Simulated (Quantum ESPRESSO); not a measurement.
# 1T-PtSSe, 2 layers, AA stacking: a series in the field along the normal, part 2 of 4

What law, if any, do the results for 1T-PtSSe, 2 layers, AA stacking follow against the field along the normal?

Quantum ESPRESSO 7.5; plane-wave DFT, PBE, GBRV ultrasoft pseudopotentials.

So far. Step 2 (Variable-cell relaxation of the reference):  The last row is no step: it is a fresh SCF in the final cell with a new plane-wave basis, +0 meV from the row before.

**3. Self-consistent run, 0 V/Å**

The self-consistent run of this member.

Level of this step: plane-wave DFT, PBE, GBRV ultrasoft pseudopotentials (Quantum ESPRESSO 7.5).

Contents of m0.scf.in:

```
&control
  prefix = 'm0.scf'
  outdir = './out'
  pseudo_dir = './pseudo'
  calculation = 'scf'
  tprnfor = .true.
  tefield = .true.
  dipfield = .true.
/
&system
  ibrav = 0
  nat = 6
  ntyp = 3
  ecutwfc = 40
  ecutrho = 200
  occupations = 'smearing'
  smearing = 'fd'
  degauss = 0.002
  edir = 3
  emaxpos = 0.97
  eopreg = 0.04
  eamp = 0.0
  nbnd = 34
/
&electrons
  conv_thr = 1e-09
  mixing_beta = 0.4
  electron_maxstep = 120
  mixing_mode = 'plain'
/
ATOMIC_SPECIES
  Se  78.9710  se_pbe_v1.uspp.F.UPF
  Pt  195.0840  pt_pbe_v1.4.uspp.F.UPF
  S   32.0600  s_pbe_v1.4.uspp.F.UPF
CELL_PARAMETERS angstrom
  3.64745063900000 0.00000000000000 0.00000000000000
  -1.82372531900000 3.15878491200000 0.00000000000000
  0.00000000000000 0.00000000000000 24.44481529400000
ATOMIC_POSITIONS crystal
  Se  0.666666666700 0.333333333300 0.349423112100
  Pt  0.000000000000 0.000000000000 0.404610388400
  S   0.333333333300 0.666666666700 0.453220490700
  Se  0.666666666700 0.333333333300 0.549723202600
  Pt  0.000000000000 0.000000000000 0.603482801200
  S   0.333333333300 0.666666666700 0.653185158700
K_POINTS automatic
  12 12 1 0 0 0
```

The run is started by

```
> OMP_NUM_THREADS=1 mpirun -n 4 pw.x -nk 4 -in m0.scf.in > m0.scf.out
```

What it wrote:

```text
[banner, memory and clock lines left out]
Program PWSCF v.7.5 starts
[citation notice left out]

[...]
bravais-lattice index     =            0
     lattice parameter (alat)  =       6.8927  a.u.
     unit-cell volume          =    1900.6093 (a.u.)^3
     number of atoms/cell      =            6
     number of atomic types    =            3
     number of electrons       =        56.00
     number of Kohn-Sham states=           34
     kinetic-energy cutoff     =      40.0000  Ry
     charge density cutoff     =     200.0000  Ry
     scf convergence threshold =      1.0E-09
     mixing beta               =       0.4000
     number of iterations used =            8  plain     mixing
     Exchange-correlation=  SLA  PW   PBX  PBC
                           (   1   4   3   4   0   0   0)

[...]
PseudoPot. # 1 for Se read from file:
     ./pseudo/se_pbe_v1.uspp.F.UPF
     Pseudo is Ultrasoft + core correction, Zval =  6.0
     Generated by new atomic code, or converted to UPF format
     Using radial grid of  877 points,  6 beta functions with:
                l(1) =   0
                l(2) =   0
                l(3) =   1
                l(4) =   1
                l(5) =   2
                l(6) =   2
     Q(r) pseudized with  8 coefficients,  rinner =    1.300   1.300   1.300
                                                       1.300   1.300

     PseudoPot. # 2 for Pt read from file:
     ./pseudo/pt_pbe_v1.4.uspp.F.UPF
     Pseudo is Ultrasoft + core correction, Zval = 16.0
     Generated by new atomic code, or converted to UPF format
     Using radial grid of  985 points,  6 beta functions with:
                l(1) =   0
                l(2) =   0
                l(3) =   1
                l(4) =   1
                l(5) =   2
                l(6) =   2
     Q(r) pseudized with  8 coefficients,  rinner =    1.300   1.300   1.300
                                                       1.300   1.300

     PseudoPot. # 3 for S  read from file:
     ./pseudo/s_pbe_v1.4.uspp.F.UPF
     Pseudo is Ultrasoft + core correction, Zval =  6.0
     Generated by new atomic code, or converted to UPF format
     Using radial grid of  907 points,  6 beta functions with:
                l(1) =   0
                l(2) =   0
                l(3) =   1
                l(4) =   1
                l(5) =   2
                l(6) =   2
     Q(r) pseudized with  8 coefficients,  rinner =    1.300   1.300   1.300
                                                       1.300   1.300

     atomic species   valence    mass     pseudopotential
     Se                6.00    78.97100     Se( 1.00)
     Pt               16.00   195.08400     Pt( 1.00)
     S                 6.00    32.06000     S ( 1.00)

     No symmetry found

[...]
number of k points=    74  Fermi-Dirac smearing, width (Ry)=  0.0020
[...]
Dense  grid:    90843 G-vectors     FFT dimensions: (  32,  32, 216)

     Smooth grid:    64853 G-vectors     FFT dimensions: (  27,  27, 192)

     Initial potential from superposition of free atoms

     starting charge      54.9998, renormalised to      56.0000

     negative rho (up, down):  3.694E-01 0.000E+00

     Adding external electric field

     Computed dipole along edir(3) :
        Dipole                0.0534 Ry au,          0.1358 Debye
        Dipole field          0.0004 Ry au,

        Potential amp.       -0.0313 Ry
        Total length         44.3462 bohr

     Starting wfcs are   40 randomized atomic wfcs

     per-process dynamical memory:   142.1 Mb

     Self-consistent Calculation

     iteration #  1     ecut=    40.00 Ry     beta= 0.40
     Davidson diagonalization with overlap
     ethr =  1.00E-02,  avg # of iterations =  4.2

     negative rho (up, down):  3.464E-01 0.000E+00

     Adding external electric field

     Computed dipole along edir(3) :
        Dipole               -0.3029 Ry au,         -0.7699 Debye
        Dipole field         -0.0020 Ry au,

        Potential amp.        0.1776 Ry
        Total length         44.3462 bohr

     total energy              =    -555.44047949 Ry
     estimated scf accuracy    <       4.09235648 Ry

     iteration #  2     ecut=    40.00 Ry     beta= 0.40
[...]
negative rho (up, down):  3.494E-01 0.000E+00

[...]
Dipole                1.7437 Ry au,          4.4321 Debye
[...]
total energy              =    -555.85742401 Ry
     estimated scf accuracy    <       5.38948179 Ry

     iteration #  3     ecut=    40.00 Ry     beta= 0.40
[...]
negative rho (up, down):  3.496E-01 0.000E+00

[...]
Dipole               -0.2696 Ry au,         -0.6852 Debye
[...]
total energy              =    -552.56133804 Ry
     estimated scf accuracy    <     221.08310138 Ry

     iteration #  4     ecut=    40.00 Ry     beta= 0.40
[...]
negative rho (up, down):  3.483E-01 0.000E+00

[...]
Dipole               -0.2591 Ry au,         -0.6587 Debye
[...]
total energy              =    -556.91505013 Ry
     estimated scf accuracy    <       0.17645972 Ry

     iteration #  5     ecut=    40.00 Ry     beta= 0.40
[...]
negative rho (up, down):  3.462E-01 0.000E+00

[...]
Dipole               -0.2297 Ry au,         -0.5839 Debye
[...]
total energy              =    -556.93480365 Ry
     estimated scf accuracy    <       0.05813367 Ry

     iteration #  6     ecut=    40.00 Ry     beta= 0.40
[...]
negative rho (up, down):  3.450E-01 0.000E+00

[...]
Dipole               -0.1638 Ry au,         -0.4163 Debye
[...]
total energy              =    -556.93708732 Ry
     estimated scf accuracy    <       0.04925143 Ry

[...]
iteration # 15     ecut=    40.00 Ry     beta= 0.40
[...]
negative rho (up, down):  3.438E-01 0.000E+00

[...]
Dipole               -0.1322 Ry au,         -0.3360 Debye
[...]
total energy              =    -556.94286690 Ry
     estimated scf accuracy    <       0.00000003 Ry

     iteration # 16     ecut=    40.00 Ry     beta= 0.40
[...]
negative rho (up, down):  3.438E-01 0.000E+00

[...]
Dipole               -0.1321 Ry au,         -0.3359 Debye
[...]
total energy              =    -556.94286690 Ry
     estimated scf accuracy    <          4.5E-09 Ry

     iteration # 17     ecut=    40.00 Ry     beta= 0.40
[...]
negative rho (up, down):  3.438E-01 0.000E+00

[...]
Dipole               -0.1321 Ry au,         -0.3359 Debye
[...]
total energy              =    -556.94286691 Ry
     estimated scf accuracy    <          1.0E-09 Ry

     iteration # 18     ecut=    40.00 Ry     beta= 0.40
[...]
negative rho (up, down):  3.438E-01 0.000E+00

[...]
Dipole               -0.1322 Ry au,         -0.3361 Debye
[...]
End of self-consistent calculation

          k = 0.0000 0.0000 0.0000 (  8031 PWs)   bands (ev):

   -52.3981 -52.3981 -52.3265 -52.0291 -52.0291 -51.9535 -13.8562 -13.3487
   -11.8574 -11.1078  -5.1759  -4.9899  -4.9899  -4.5990  -4.5990  -4.0839
    -2.4954  -2.4954  -2.1186  -2.1186  -0.9473  -0.8085  -0.0295   0.0965
     0.0965   0.5763   0.5763   1.1832   3.2653   3.2653   3.9006   3.9006
     5.1879   5.7681

          k = 0.0000 0.0962 0.0000 (  8008 PWs)   bands (ev):

   -52.3991 -52.3983 -52.3263 -52.0301 -52.0294 -51.9534 -13.7759 -13.2714
   -11.8539 -11.1300  -5.1510  -5.0004  -4.9410  -4.5545  -4.5489  -3.9999
    -2.6171  -2.5612  -2.2389  -2.1835  -1.0809  -0.8412  -0.3996   0.0637
     0.1190   0.5999   0.6516   1.4109   2.8514   3.1370   3.4584   3.8071
     5.3608   6.1051

[...]
the Fermi energy is     1.6338 ev

!    total energy              =    -556.94286691 Ry
     estimated scf accuracy    <          3.8E-10 Ry
     smearing contrib. (-TS)   =      -0.00000131 Ry
     internal energy E=F+TS    =    -556.94286560 Ry

     The total energy is F=E-TS. E is the sum of the following terms:
     one-electron contribution =   -3077.90431566 Ry
     hartree contribution      =    1550.01368461 Ry
     xc contribution           =    -190.03263592 Ry
     ewald contribution        =    1160.98028574 Ry
     electric field correction =       0.00011564 Ry

     convergence has been achieved in  18 iterations

     negative rho (up, down):  3.438E-01 0.000E+00

     Forces acting on atoms (cartesian axes, Ry/au):

     atom    1 type  1   force =     0.00000000    0.00000006   -0.00464135
     atom    2 type  2   force =     0.00000002   -0.00000004   -0.00414070
     atom    3 type  3   force =    -0.00000004    0.00000000   -0.00121311
     atom    4 type  1   force =    -0.00000001   -0.00000001    0.00202861
     atom    5 type  2   force =     0.00000004    0.00000000    0.00430772
     atom    6 type  3   force =    -0.00000001   -0.00000002    0.00365883

     Total force =     0.008730     Total SCF correction =     0.000112

[...]
```

Wall time 7.2 min (4 MPI ranks of Arm Neoverse N1, shared host); peak memory 0.99 GiB.

Read from the output:

```
free energy                          : -7577.5937 eV
Fermi energy                         : 1.634 eV
dipole along the normal              : -0.06997 e·Å
valence top, on the run's zero       : 1.411 eV
conduction bottom, on the run's zero : 1.820 eV
gap by band count                    : 0.4096 eV
```

**4. Potential by pp.x, 0 V/Å**

plot_num = 11 writes the bare and Hartree potential, from which vacuum levels or, in a crystal, the mean potential are read.

Contents of m0.pot.in:

```
&inputpp
  prefix = 'm0.scf'
  outdir = './out'
  filplot = 'm0.pot.dat'
  plot_num = 11
/
```

The run is started by

```
> OMP_NUM_THREADS=1 mpirun -n 4 pp.x -in m0.pot.in > m0.pot.out
```

What it wrote:

```text
[banner, memory and clock lines left out]
Program POST-PROC v.7.5 starts

          URL

     ./out/m0.scf.save/

     IMPORTANT: XC functional enforced from input :
     Exchange-correlation= PBE
                           (   1   4   3   4   0   0   0)
     Any further DFT definition will be discarded
     Please, verify this is what you really want

     negative rho (up, down):  3.438E-01 0.000E+00

     Adding external electric field

     Computed dipole along edir(3) :
        Dipole               -0.1322 Ry au,         -0.3361 Debye
        Dipole field         -0.0009 Ry au,

        Potential amp.        0.0776 Ry
        Total length         44.3462 bohr

     Calling punch_plot, plot_num =  11

     Adding external electric field

     Computed dipole along edir(3) :
        Dipole               -0.1322 Ry au,         -0.3361 Debye
        Dipole field         -0.0009 Ry au,

        Potential amp.        0.0776 Ry
        Total length         44.3462 bohr

     Writing data to file  m0.pot.dat
     Message from routine chdens:
     namelist plot not found or invalid, exiting
```

Run time: 1.9 s. Hardware: 4 MPI ranks; peak memory 0.11 GiB.

Numbers from this step:

```
slope of the potential above                                          : 3.68e-5 eV/Å
upper vacuum line continued to the top atoms, over the valence top    : 5.747 eV
slope of the potential below                                          : -3.61e-5 eV/Å
lower vacuum line continued to the bottom atoms, over the valence top : 4.648 eV
vacuum level at the upper face over the valence top of the mesh       : 5.747 eV
vacuum level at the lower face over the valence top of the mesh       : 4.648 eV
```

The potential energy, planar mean oscillates, so the rows of the table below give means over windows of 1 Å about each position, cut where the curve ends. Its maxima inside the range that stand out by 2 % of the span (Å: eV): 9.2: -8.40, 10.6: -9.62, 12.2: 2.75, 14.0: -8.79, 15.5: -8.64, 23.0: 5.75. Its minima: 8.6: -13.6, 10.0: -14.5, 11.0: -10.8, 13.5: -13.5, 14.7: -14.2, 15.8: -10.1.

Electrostatic potential energy of an electron, with the sawtooth; zero at the highest filled level of the SCF mesh. Table of potential energy, planar mean by z; means over each step:

```csv
z (Å),"potential energy, planar mean (eV)"
0,4.72
1,4.65
2,4.65
3,4.65
4,4.65
5,4.64
6,4.61
7,3.95
8,-4.85
9,-10.8
10,-13.1
11,-9.33
12,0.963
13,-6.30
14,-10.9
15,-12.2
16,-7.93
17,3.38
18,5.63
19,5.74
20,5.75
21,5.75
22,5.75
23,5.75
24,5.48
```

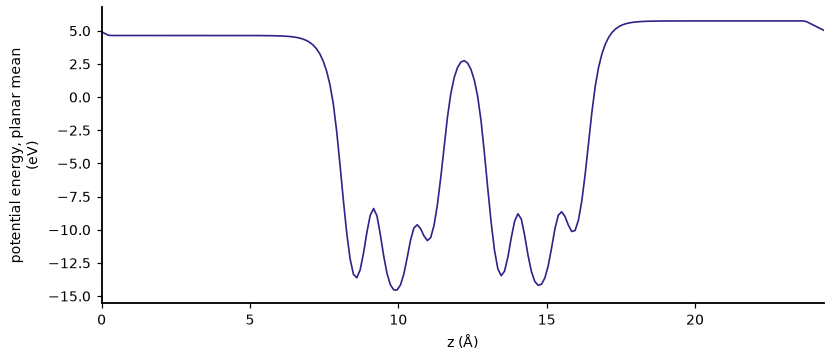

Potential energy, planar mean against z.

(Continued in part 3 of 4.)

[Logs are printed without paths, hosts, clocks, repeated set-up lines and the standing remarks that a program may print on its own settings, such as how far it seeks lower states.]

[Hosts, paths, dates, database ids (printed as entryN), source tags and the programs' standing remarks are cut or masked in the printed files.]

[Maps of the electrostatic potential energy from the unnamed code leave out the sawtooth potential of an applied field or a dipole correction, so their vacuum need not be flat; planar profiles and work functions include it.]
